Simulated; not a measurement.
# PtS2: band gap under strain

Aim: follow the gap of PtS2, CdI2 type through these states: -0.3 % shear in the xy plane; +4.1 % equal strain in all directions; -5.3 % strain along x alone. The table at the end shows which levels were run.

Code: an electronic-structure code. PAW datasets, plane waves. Spin-unpolarised throughout; all numbers are computed.

## (1) The system as given

The unstrained cell was relaxed with r2SCAN+rVV10; in each strained cell the atoms were relaxed again with r2SCAN+rVV10. Names of k-points are those of the unstrained zone, where strain can split equivalent points. First state: -0.3 % shear in the xy plane.

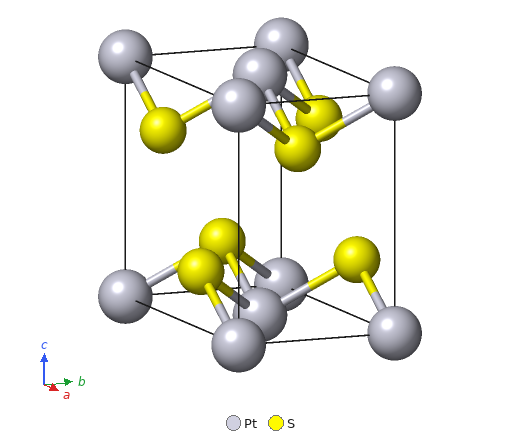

The structure, slightly off an axis: platinum light grey, sulfur yellow. The conventional cell is drawn.

Structure file:

```
Pt S
1.0
     3.55264   -0.00568    0.00000
    -1.78124    3.07952    0.00000
     0.00000    0.00000    5.12271
Pt S
1 2
Cartesian
  0.0000 0.0000 0.0000
  -0.0048 2.0511 1.2256
  1.7762 1.0227 3.8971
```

## (2) -0.3 % shear in the xy plane: PBE

File input.yaml:

```yaml
crystal:
  lattice:
    - [3.5526415803, -0.0056842265, 0.0]
    - [-1.7812434748, 3.0795199724, 0.0]
    - [0.0, 0.0, 5.122711045]
  atoms:
    - { symbol: Pt, position: [0.0, 0.0, 0.0] }
    - { symbol: S, position: [0.3328977534, 0.6666647288, 0.239246225] }
    - { symbol: S, position: [0.6671022466, 0.3333352712, 0.760753775] }
kpoints:
  mp_grid: { grid: [12, 12, 6] }
  band_path:
    path:
      - [0.0, 0.0, 0.0]
      - [0.5, 0.0, 0.0]
      - [0.3333333333, 0.3333333333, 0.0]
      - [0.0, 0.0, 0.5]
      - [0.5, 0.0, 0.5]
      - [0.3333333333, 0.3333333333, 0.5]
      - [0.0, 0.1666666667, 0.1666666667]
      - [0.0, 0.25, 0.3333333333]
    npoints: 1
hamiltonian:
  xc: pbe
scf:
  occupations: { method: fermi_dirac, width: 0.02 }
  n_extra_bands: 4
output:
  forces: true
  stress: true
  eigenvalues: true
```

What it wrote, shortened:

```text
Warning: RAYON_NUM_THREADS=4 ignored (pool sized by the plan → 4); use --threads N
scf.n_extra_bands = 4 over 15 filled bands (N_el = 30.0): the run solves 19 bands
[...]
Pseudopotentials: kind: paw
Pseudopotential: Pt, paw, valence charge 18, recommended cutoff 420 eV (normal), Pt.paw
Pseudopotential: S, paw, valence charge 6, recommended cutoff 420 eV (normal), S.paw
Functional definition: PBE
[...]
Crystal: 3 atoms, lattice volume = 55.993 Å³
Basis set: ecut = 420 eV, 1083 PW (Γ), exchange–correlation on 48×48×72 points (8 copies of the dense FFT grid, shifted against one another)
Bands: 19, of which v1, the nominal top of the filled ones, is band 15 counted from 1 (14 counted from 0)
Symmetry: 2 space group operations
Space group: P-1 (ITA 2), of the structure as read, at distance tolerance 3.8e-5 Å
k-points: 436 of 864
[...]
SCF iter   1: F=—  HF=-14328.189422 eV  |F-HF|=—  |Δ(HF+E_count)|=         —  Δρ=2.96e-3  dr2=3.05e-3  ethr=1.77e-3  ⟨swp⟩=6.0  Hψ=43964  notcnv=0
[...]
SCF iter   7: F=-14328.190215 eV  HF=-14328.190215 eV  |F-HF|=9.19e-9  |Δ(HF+E_count)|=   1.44e-7  Δρ=3.10e-6  dr2=4.71e-9  ethr=3.33e-10  ⟨swp⟩=6.0  Hψ=37238  notcnv=0
[...]
NSCF: frozen V_eff on 8 k-points
SCF converged after 7 iterations
Free energy (F): -14328.190215 eV
[...]
E sigma→0 (E₀):  -14328.190215 eV
Fermi energy:    10.947785 eV
[...]
--- Forces (eV/Å), atoms counted from 1 ---
  atom   1  Pt     0.00000000     0.00000000     0.00000000
  atom   2  S     -0.00366304     0.00002064     0.06683658
  atom   3  S      0.00366304    -0.00002064    -0.06683658
[...]
--- Stress (GPa, compression-positive) ---
        4.160655       0.228764      -0.063817
        0.228764       4.160708       0.000015
       -0.063817       0.000015       2.632704
  P = ⅓ Tr σ = 3.6514 GPa (36.514 kbar)
--- Band table (eV; the first three rows and the last of 436) ---
  k-point 0: bands = ["-88.7726", "-43.0003", "-42.9977", "-42.9062", "-4.5589", "-1.7382", "3.7931", "4.1117", "4.1204", "6.8535", "6.8680", "8.6132", "9.5370", "9.5587", "10.5653", "12.7117", "12.7130", "15.3320", "15.9967"]
[...]
```

Run time: 7 s. Hardware: 4 threads of an Arm CPU, shared host; peak memory 0.61 GiB.

The PBE gap is 0.70 eV and indirect ((0.17, 0.00, -0.17) to (0.25, -0.25, 0.33)), with 0.96 eV as the least direct one.

Levels at the named points, in eV from the top of band v (v: the last filled band by count, c: the next):

| point | v−1 | v | c | c+1 |
| --- | --- | --- | --- | --- |
| Γ | -1.04 | -0.04 | 2.11 | 2.11 |
| M | -2.94 | -2.41 | 1.55 | 2.55 |
| K | -1.38 | -1.37 | 0.81 | 0.82 |
| A | -1.27 | -1.10 | 2.63 | 2.63 |
| L | -2.66 | -1.42 | 1.74 | 2.21 |
| H | -1.86 | -1.86 | 2.08 | 2.09 |

## (3) -0.3 % shear in the xy plane: r2SCAN

input.yaml: that of step 2 with these lines changed.

```diff
@@ -23,5 +23,5 @@
 hamiltonian:
-  xc: pbe
+  xc: r2scan
 scf:
-  occupations: { method: fermi_dirac, width: 0.02 }
+  occupations: { method: fixed }
   n_extra_bands: 4
```

What it wrote, shortened:

```text
Warning: RAYON_NUM_THREADS=4 ignored (pool sized by the plan → 4); use --threads N
scf.n_extra_bands = 4 over 15 filled bands (N_el = 30.0): the run solves 19 bands
[...]
Pseudopotentials: kind: paw
Pseudopotential: Pt, paw, valence charge 18, recommended cutoff 500 eV (meta_gga), Pt.paw
Pseudopotential: S, paw, valence charge 6, recommended cutoff 500 eV (meta_gga), S.paw
Functional definition: r2SCAN
[...]
Crystal: 3 atoms, lattice volume = 55.993 Å³
Basis set: ecut = 500 eV, 1459 PW (Γ), exchange–correlation on 108×108×160 points (64 copies of the dense FFT grid, shifted against one another)
Bands: 19, of which v1, the nominal top of the filled ones, is band 15 counted from 1 (14 counted from 0)
Symmetry: 2 space group operations
Space group: P-1 (ITA 2), of the structure as read, at distance tolerance 3.8e-5 Å
k-points: 436 of 864
[...]
SCF iter   6: F=-14349.747689 eV  HF=-14349.747689 eV  |F-HF|=4.78e-8  |Δ(HF+E_count)|=   8.30e-7  Δρ=1.16e-5  dr2=6.91e-8  dr2_τ=4.93e-9  ethr=3.33e-10  ⟨swp⟩=5.7  Hψ=47329  notcnv=0
[...]
NSCF: frozen V_eff on 8 k-points
SCF converged after 6 iterations
Free energy (F): -14349.747689 eV
[...]
E sigma→0 (E₀):  -14349.747689 eV
Fermi energy:    10.373689 eV
[...]
--- Forces (eV/Å), atoms counted from 1 ---
  atom   1  Pt     0.00000000     0.00000000     0.00000000
  atom   2  S     -0.00219230     0.00002196    -0.04319308
  atom   3  S      0.00219230    -0.00002196     0.04319308
[...]
--- Stress (GPa, compression-positive) ---
        1.278977       0.245567      -0.062308
        0.245567       1.279110       0.000004
       -0.062308       0.000004       1.352589
  P = ⅓ Tr σ = 1.3036 GPa (13.036 kbar)
--- Band table (eV; the first three rows and the last of 436) ---
  k-point 0: bands = ["-91.1534", "-44.7619", "-44.7593", "-44.6643", "-5.4167", "-2.4937", "3.3210", "3.6502", "3.6595", "6.4336", "6.4477", "8.2767", "9.2656", "9.2882", "10.3589", "12.6575", "12.6588", "15.5652", "16.4070"]
[...]
```

Wall time 16 s (4 threads of an Arm CPU, shared host); peak memory 0.81 GiB.

The r2SCAN gap is 0.86 eV and indirect ((0.17, 0.00, -0.17) to (0.25, -0.25, 0.33)), with 1.14 eV as the least direct one.

Stress along x, y, z: 1.28, 1.28, 1.35 GPa (compression positive); off the diagonal xy, xz, yz: 0.25, -0.06, 0.00 GPa.

## (4) -0.3 % shear in the xy plane: HSE06

input.yaml: that of step 3 with these lines changed.

```diff
@@ -10,3 +10,3 @@
 kpoints:
-  mp_grid: { grid: [12, 12, 6] }
+  mp_grid: { grid: [6, 6, 4] }
   band_path:
@@ -23,3 +23,3 @@
 hamiltonian:
-  xc: r2scan
+  xc: hse06
 scf:
```

What it wrote, shortened:

```text
Warning: output.stress: scf.convergence.dr2_threshold = 1e-7 eV (the SCF's general default) is looser than the 3e-10 eV advised for a printed stress (1e-10 eV for each atom of the cell: 3). What an SCF threshold leaves in a stress goes as its square root, and in the free energy as the [...]
Warning: output.stress: scf.exx.energy_threshold = 1e-6 eV is looser than the 3e-8 eV advised for a stress under a hybrid functional (1e-8 eV for each atom of the cell: 3). Every SCF of the exchange loop can meet its threshold on dr2 while the loop round them stops early: no threshold on [...]
Warning: RAYON_NUM_THREADS=4 ignored (pool sized by the plan → 4); use --threads N
scf.n_extra_bands = 4 over 15 filled bands (N_el = 30.0): the run solves 19 bands
[...]
Pseudopotentials: kind: paw
Pseudopotential: Pt, paw, valence charge 18, recommended cutoff 420 eV (normal), Pt.paw
Pseudopotential: S, paw, valence charge 6, recommended cutoff 420 eV (normal), S.paw
Functional definition: HSE06
[...]
davidson cushion auto → on  (no smearing: the cushion is to keep the highest requested band from converging to the state above it; pin scf.eigensolver.cushion to override)
[...]
hybrid outer 2: dexx = +1.626e-6 eV, tail = 3.62e-8 eV, Δε = 2.28e-3 eV (about 6.23e-5 eV left of the loop's levels), ΔF = 1.74e-3 eV/Å (tail 6.65e-4)
NSCF: frozen V_eff on 8 k-points
hybrid SCF converged: 2 outer / 14 inner (+4 warm-up), last move |dexx| = 1.63e-6 eV, tail = 3.62e-8 eV
Stability not checked: this state was not tested for a lower state beside it, because the functional holds exact exchange (a hybrid, or Hartree-Fock), whose exchange loop this test does not read (fock_operator; see scf.lower_state_search)
Free energy (F): -14331.470430 eV
Frozen-core exchange: fock
[...]
E sigma→0 (E₀):  -14331.470430 eV
Fermi energy:    10.168016 eV
[...]
--- Forces (eV/Å), atoms counted from 1 ---
  atom   1  Pt     0.00000000     0.00000000     0.00000000
  atom   2  S     -0.00310722     0.00002610    -0.37740519
  atom   3  S      0.00310722    -0.00002610     0.37740519
[...]
--- Stress (GPa, compression-positive) ---
       -1.359674       0.261241      -0.064867
        0.261241      -1.359684       0.000002
       -0.064867       0.000002      -0.129639
  P = ⅓ Tr σ = -0.9497 GPa (-9.497 kbar)
--- Band table (eV; the first three rows and the last of 76) ---
  k-point 0: bands = ["-93.6986", "-46.5995", "-46.5972", "-46.4994", "-6.5846", "-3.4855", "2.4219", "2.9239", "2.9353", "5.5538", "5.5672", "7.5379", "9.0065", "9.0299", "10.1680", "12.9407", "12.9426", "15.6514", "16.5758"]
[...]
```

It took 54 s on 4 threads of an Arm CPU, shared host; peak memory 2 GiB.

The HSE06 gap is 1.28 eV and indirect (Γ to (0.00, 0.25, 0.33)), with 1.72 eV as the least direct one.

## (5) +4.1 % equal strain in all directions: PBE

Space group P-3m1 (No. 164), trigonal; a = 3.699 Å, c = 5.334 Å in the conventional setting, 21.07 Å³ an atom. Near Pt stand 6 S at 2.43 Å; near S stand 3 Pt at 2.43 Å.

File input.yaml:

```yaml
crystal:
  lattice:
    - [3.6990104135, 0.0, 0.0]
    - [-1.8495052068, 3.2034369869, 0.0]
    - [0.0, 0.0, 5.33376674]
  atoms:
    - { symbol: Pt, position: [0.0, 0.0, 0.0] }
    - { symbol: S, position: [0.3333333333, 0.6666666667, 0.2173954514] }
    - { symbol: S, position: [0.6666666667, 0.3333333333, 0.7826045486] }
kpoints:
  mp_grid: { grid: [12, 12, 6] }
  band_path:
    path:
      - [0.0, 0.0, 0.0]
      - [0.5, 0.0, 0.0]
      - [0.3333333333, 0.3333333333, 0.0]
      - [0.0, 0.0, 0.5]
      - [0.5, 0.0, 0.5]
      - [0.3333333333, 0.3333333333, 0.5]
      - [0.0, 0.1666666667, 0.1666666667]
      - [0.0, 0.25, 0.3333333333]
    npoints: 1
hamiltonian:
  xc: pbe
scf:
  occupations: { method: fermi_dirac, width: 0.02 }
  n_extra_bands: 4
output:
  forces: true
  stress: true
  eigenvalues: true
```

What it wrote:

```text
Warning: RAYON_NUM_THREADS=4 ignored (pool sized by the plan → 4); use --threads N
scf.n_extra_bands = 4 over 15 filled bands (N_el = 30.0): the run solves 19 bands
Engine: dft, aarch64-unknown-linux-gnu
Pseudopotentials: kind: paw
Pseudopotential: Pt, paw, valence charge 18, recommended cutoff 420 eV (normal), Pt.paw
Pseudopotential: S, paw, valence charge 6, recommended cutoff 420 eV (normal), S.paw
Functional definition: PBE
  parameter kappa = 0.804
  parameter beta = 0.06672455060314922
  exchange = pbe_x(kappa = kappa, mu = beta*pi^2/3)
  correlation = pbe_c(beta = beta)
Crystal: 3 atoms, lattice volume = 63.203 Å³
Basis set: ecut = 420 eV, 1241 PW (Γ), exchange–correlation on 50×50×72 points (8 copies of the dense FFT grid, shifted against one another)
Bands: 19, of which v1, the nominal top of the filled ones, is band 15 counted from 1 (14 counted from 0)
Symmetry: 12 space group operations
Space group: P-3m1 (ITA 164), of the structure as read, at distance tolerance 4.0e-5 Å
k-points: 100 of 864
Non-local potential: Pt, projectors of the file, l = 0: 3, l = 1: 2, l = 2: 2, l = 3: 1
Non-local potential: S, projectors of the file, l = 0: 2, l = 1: 2, l = 2: 2
PAW form: soft (Blöchl's): semilocal exchange-correlation on the pseudo side does not see the compensation charge
PAW one-centre angular grid: Pt, 590 points (default); XC on 64 Gauss nodes
PAW one-centre angular grid: S, 110 points (default); XC on 64 Gauss nodes
Initial density: superposition of atomic densities (neutral atoms: chi_scale 0, normalization atom), corrected by the library's trained network
Initial wavefunctions: pseudopotential atomic-orbital guess
Functional: x = pbe(κ = 0.804, μ = 0.2195149727645171), c = pbe(β = 0.06672455060314922)
SCF iter   1: F=—  HF=-14328.166019 eV  |F-HF|=—  |Δ(HF+E_count)|=         —  Δρ=2.58e-3  dr2=5.21e-3  ethr=1.77e-3  ⟨swp⟩=6.0  Hψ=9847  notcnv=0
preconditioner: auto → Resta (q_TF=auto, 2.410 Å⁻¹)  ε∞=6.7  [insulator: Δε(μ)=0.825 eV  Ē_g=9.192 eV  σ=0.020 eV  W_gap=1.00  n_scr=22 (ndim 8)  ℏωp=21.9 eV  f_vac=0.060  D(μ)=0.00/eV (n_scr^D=0)  ε∞_Penn≈6.7]
SCF iter   2: F=—  HF=-14328.166248 eV  |F-HF|=—  |Δ(HF+E_count)|=   2.29e-4  Δρ=1.42e-3  dr2=1.69e-3  ethr=1.74e-5  ⟨swp⟩=2.0  Hψ=4150  notcnv=0
SCF iter   3: F=—  HF=-14328.166280 eV  |F-HF|=—  |Δ(HF+E_count)|=   3.22e-5  Δρ=3.88e-4  dr2=1.26e-4  ethr=5.62e-6  ⟨swp⟩=2.1  Hψ=3220  notcnv=0
SCF iter   4: F=—  HF=-14328.166271 eV  |F-HF|=—  |Δ(HF+E_count)|=   9.21e-6  Δρ=1.80e-4  dr2=2.23e-5  ethr=4.22e-7  ⟨swp⟩=2.6  Hψ=3064  notcnv=0
SCF iter   5: F=—  HF=-14328.166323 eV  |F-HF|=—  |Δ(HF+E_count)|=   5.19e-5  Δρ=6.31e-5  dr2=5.53e-6  ethr=7.43e-8  ⟨swp⟩=2.0  Hψ=2659  notcnv=0
SCF iter   6: F=—  HF=-14328.166324 eV  |F-HF|=—  |Δ(HF+E_count)|=   8.92e-7  Δρ=2.73e-5  dr2=7.31e-7  ethr=1.84e-8  ⟨swp⟩=2.2  Hψ=2596  notcnv=0
SCF iter   7: F=-14328.166324 eV  HF=-14328.166324 eV  |F-HF|=2.11e-8  |Δ(HF+E_count)|=   2.30e-7  Δρ=3.57e-6  dr2=9.73e-9  ethr=3.33e-10  ⟨swp⟩=3.0  Hψ=7740  notcnv=0
SCF 1 converged in 7 iterations: F = -14328.166324 eV  dr2 = 9.73e-9
NSCF: frozen V_eff on 8 k-points
SCF converged after 7 iterations
Free energy (F): -14328.166324 eV
Harris-Foulkes:  -14328.166324 eV  (|F-HF|=2.11e-8)
Internal energy: -14328.166324 eV  (E = F + TS)
E sigma→0 (E₀):  -14328.166324 eV
Fermi energy:    8.913426 eV
--- Per-component energies (eV) ---
  E_band       = -376.696714
  E_kinetic    = 846.196094
  E_local      = -3388.229014  (includes V_loc(G=0)·N_el)
  E_nonlocal   = 255.198554
  E_hartree    = 1341.499081
  E_xc         = -454.335268
  E_vxc        = -475.498775  (∫ρ·V_xc dr)
  E_paw        = -10653.636424  (= ΣΔE_a)
  E_vpaw       = -297.358167  (= ΣTr[D̂ρ^β])
  E_aug_tail   = 0.000202  (compensation charges beyond the density's cutoff)
  E_ewald      = -2274.859549
  E_smearing   = -0.000000  (= −TS)
  E_closure    = -0.000000  (closes the sum)
  Σ components = -14328.166324   (vs F -14328.166324, Δ=0.00e0)
--- Forces (eV/Å), atoms counted from 1 ---
  atom   1  Pt    -0.00000000    -0.00000000     0.00000000
  atom   2  S     -0.00000000    -0.00000000    -0.01185155
  atom   3  S      0.00000000     0.00000000     0.01185155
  max |Σ_I F_I| component: 6.94e-18 eV/Å
--- Stress (GPa, compression-positive) ---
       -5.756539      -0.000000       0.000000
        0.000000      -5.756539      -0.000000
        0.000000       0.000000       0.383751
  P = ⅓ Tr σ = -3.7098 GPa (-37.098 kbar)
--- Band table (eV; the first three rows and the last of 100) ---
  k-point 0: bands = ["-90.5379", "-44.7909", "-44.7909", "-44.5748", "-6.0095", "-3.4138", "2.3907", "2.3907", "2.7073", "5.1883", "5.1883", "7.0736", "7.4975", "7.4975", "8.3680", "10.7979", "10.7979", "13.3936", "13.5746"]
  k-point 1: bands = ["-90.5379", "-44.7909", "-44.7909", "-44.5748", "-5.9698", "-3.5112", "2.3941", "2.3941", "2.9003", "5.1850", "5.1850", "7.0215", "7.4684", "7.4684", "8.1111", "10.8633", "10.8633", "13.5529", "13.8725"]
  k-point 2: bands = ["-90.5379", "-44.7909", "-44.7909", "-44.5748", "-5.8824", "-3.7073", "2.4009", "2.4009", "3.3309", "5.1785", "5.1785", "6.8056", "7.4120", "7.4120", "7.7075", "10.9966", "10.9966", "13.8858", "14.5139"]
  k-point 99: bands = ["-90.5377", "-44.7997", "-44.7997", "-44.5731", "-4.1504", "-4.1504", "2.6888", "2.9339", "2.9339", "4.6644", "4.6644", "5.5494", "5.6535", "6.9560", "6.9560", "10.4335", "10.4335", "15.0636", "16.4397"]
```

Run time: 2 s. Hardware: 4 threads of an Arm CPU, shared host; peak memory 0.4 GiB.

PBE gives an indirect gap of 0.81 eV, from (0.00, 0.17, 0.17) to (0.00, 0.25, 0.33); the least direct gap is 1.00 eV.

Band energies at the special points (eV, zero at the top of v, the last band that the electrons fill by count):

| point | v−1 | v | c | c+1 |
| --- | --- | --- | --- | --- |
| Γ | -1.01 | -0.14 | 2.29 | 2.29 |
| M | -2.28 | -2.09 | 1.63 | 2.48 |
| K | -1.30 | -1.30 | 1.08 | 1.08 |
| A | -1.12 | -0.93 | 2.56 | 2.56 |
| L | -2.29 | -1.18 | 1.90 | 2.03 |
| H | -1.55 | -1.55 | 1.93 | 1.93 |

## (6) +4.1 % equal strain in all directions: r2SCAN

input.yaml: that of step 5 with these lines changed.

```diff
@@ -23,5 +23,5 @@
 hamiltonian:
-  xc: pbe
+  xc: r2scan
 scf:
-  occupations: { method: fermi_dirac, width: 0.02 }
+  occupations: { method: fixed }
   n_extra_bands: 4
```

What it wrote, shortened:

```text
Warning: RAYON_NUM_THREADS=4 ignored (pool sized by the plan → 4); use --threads N
scf.n_extra_bands = 4 over 15 filled bands (N_el = 30.0): the run solves 19 bands
[...]
Pseudopotentials: kind: paw
Pseudopotential: Pt, paw, valence charge 18, recommended cutoff 500 eV (meta_gga), Pt.paw
Pseudopotential: S, paw, valence charge 6, recommended cutoff 500 eV (meta_gga), S.paw
Functional definition: r2SCAN
[...]
Crystal: 3 atoms, lattice volume = 63.203 Å³
Basis set: ecut = 500 eV, 1627 PW (Γ), exchange–correlation on 108×108×160 points (64 copies of the dense FFT grid, shifted against one another)
Bands: 19, of which v1, the nominal top of the filled ones, is band 15 counted from 1 (14 counted from 0)
Symmetry: 12 space group operations
Space group: P-3m1 (ITA 164), of the structure as read, at distance tolerance 4.0e-5 Å
k-points: 100 of 864
[...]
SCF iter   7: F=-14349.632908 eV  HF=-14349.632908 eV  |F-HF|=2.54e-9  |Δ(HF+E_count)|=   8.49e-8  Δρ=2.35e-6  dr2=4.52e-9  dr2_τ=2.48e-10  ethr=3.33e-10  ⟨swp⟩=6.9  Hψ=9009  notcnv=0
[...]
NSCF: frozen V_eff on 8 k-points
SCF converged after 7 iterations
Free energy (F): -14349.632908 eV
[...]
E sigma→0 (E₀):  -14349.632908 eV
Fermi energy:    8.261211 eV
[...]
--- Forces (eV/Å), atoms counted from 1 ---
  atom   1  Pt    -0.00000000     0.00000000     0.00000000
  atom   2  S      0.00000000    -0.00000000    -0.03756199
  atom   3  S      0.00000000     0.00000000     0.03756199
[...]
--- Stress (GPa, compression-positive) ---
       -8.681724      -0.000000       0.000000
       -0.000000      -8.681724      -0.000000
        0.000000      -0.000000      -0.671106
  P = ⅓ Tr σ = -6.0115 GPa (-60.115 kbar)
--- Band table (eV; the first three rows and the last of 100) ---
  k-point 0: bands = ["-92.9312", "-46.5637", "-46.5637", "-46.3494", "-6.8698", "-4.1724", "1.9225", "1.9225", "2.2365", "4.7578", "4.7578", "6.7388", "7.2112", "7.2112", "8.1417", "10.7300", "10.7300", "13.7009", "13.7739"]
[...]
```

Wall time 4.4 s (4 threads of an Arm CPU, shared host); peak memory 0.54 GiB.

r2SCAN gives an indirect gap of 0.96 eV, from (0.00, 0.17, 0.17) to (0.00, 0.25, 0.33); the least direct gap is 1.16 eV.

Stress along x, y, z: -8.68, -8.68, -0.67 GPa (compression positive).

## (7) +4.1 % equal strain in all directions: HSE06

input.yaml: that of step 6 with these lines changed.

```diff
@@ -10,3 +10,3 @@
 kpoints:
-  mp_grid: { grid: [12, 12, 6] }
+  mp_grid: { grid: [6, 6, 4] }
   band_path:
@@ -23,3 +23,3 @@
 hamiltonian:
-  xc: r2scan
+  xc: hse06
 scf:
```

What it wrote, shortened:

```text
Warning: output.stress: scf.convergence.dr2_threshold = 1e-7 eV (the SCF's general default) is looser than the 3e-10 eV advised for a printed stress (1e-10 eV for each atom of the cell: 3). What an SCF threshold leaves in a stress goes as its square root, and in the free energy as the [...]
Warning: output.stress: scf.exx.energy_threshold = 1e-6 eV is looser than the 3e-8 eV advised for a stress under a hybrid functional (1e-8 eV for each atom of the cell: 3). Every SCF of the exchange loop can meet its threshold on dr2 while the loop round them stops early: no threshold on [...]
Warning: RAYON_NUM_THREADS=4 ignored (pool sized by the plan → 4); use --threads N
scf.n_extra_bands = 4 over 15 filled bands (N_el = 30.0): the run solves 19 bands
[...]
Pseudopotentials: kind: paw
Pseudopotential: Pt, paw, valence charge 18, recommended cutoff 420 eV (normal), Pt.paw
Pseudopotential: S, paw, valence charge 6, recommended cutoff 420 eV (normal), S.paw
Functional definition: HSE06
[...]
davidson cushion auto → on  (no smearing: the cushion is to keep the highest requested band from converging to the state above it; pin scf.eigensolver.cushion to override)
[...]
hybrid outer 2: dexx = +1.940e-6 eV, tail = 3.90e-8 eV, Δε = 2.99e-3 eV (about 8.33e-5 eV left of the loop's levels), ΔF = 5.43e-4 eV/Å (tail 2.10e-4)
NSCF: frozen V_eff on 8 k-points
hybrid SCF converged: 2 outer / 14 inner (+5 warm-up), last move |dexx| = 1.94e-6 eV, tail = 3.90e-8 eV
Stability not checked: this state was not tested for a lower state beside it, because the functional holds exact exchange (a hybrid, or Hartree-Fock), whose exchange loop this test does not read (fock_operator; see scf.lower_state_search)
Free energy (F): -14331.338877 eV
Frozen-core exchange: fock
[...]
E sigma→0 (E₀):  -14331.338877 eV
Fermi energy:    7.975085 eV
[...]
--- Forces (eV/Å), atoms counted from 1 ---
  atom   1  Pt     0.00000000     0.00000000     0.00000000
  atom   2  S     -0.00000000    -0.00000000    -0.36045953
  atom   3  S      0.00000000     0.00000000     0.36045953
[...]
--- Stress (GPa, compression-positive) ---
      -11.077455      -0.000000       0.000000
        0.000000     -11.077455      -0.000000
        0.000000      -0.000000      -1.568799
  P = ⅓ Tr σ = -7.9079 GPa (-79.079 kbar)
--- Band table (eV; the first three rows and the last of 24) ---
  k-point 0: bands = ["-95.4672", "-48.3892", "-48.3892", "-48.1817", "-8.0025", "-5.1490", "1.2153", "1.2153", "1.3772", "3.8703", "3.8703", "6.0373", "6.9611", "6.9611", "7.9363", "11.0398", "11.0398", "13.8868", "13.9088"]
[...]
```

It took 42 s on 4 threads of an Arm CPU, shared host; peak memory 1.5 GiB.

Gap with HSE06: 1.44 eV, valence top at (0.00, 0.17, 0.17), conduction bottom at (0.00, 0.25, 0.33). Least direct gap: 1.76 eV.

(Part 1 of 2 ends here.)
